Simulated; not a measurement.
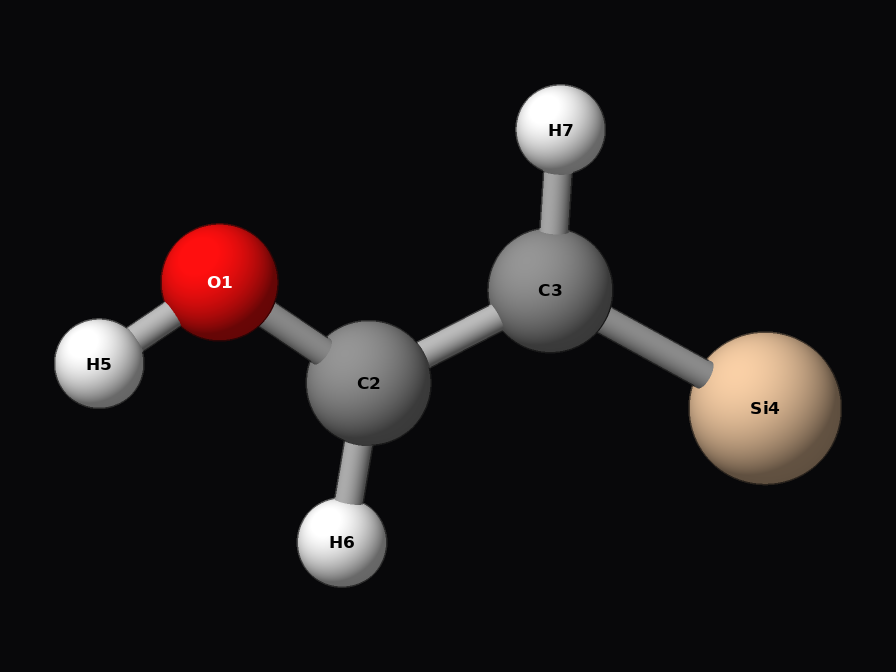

The questions are on Mulliken charges. Charge +1, singlet. The computed structure is the end point of a PBE0-D4/def2-TZVP optimisation. No frequency run is at hand to confirm it as a minimum. Level of theory: RKS PBE0-D4/def2-TZVP.

Which atom carries the highest charge (most positive or least negative)?

Answer. Si4 (0.62 e).

And the lowest?

Answer. C3 (−0.25 e).

Give the Mulliken charges atom by atom.

| atom | value (e) |
| --- | --- |
| O1 | −0.24 |
| C2 | 0.11 |
| C3 | −0.25 |
| Si4 | 0.62 |
| H5 | 0.38 |
| H6 | 0.17 |
| H7 | 0.21 |

Mulliken values depend strongly on the basis set and can even reverse the polarity of a bond.

The PBE0-D4/def2-TZVP run behind this (7 atoms in its input) took 23 s (wall time) on 2 threads of Arm Neoverse V1. The host was shared, and the program was a development build.
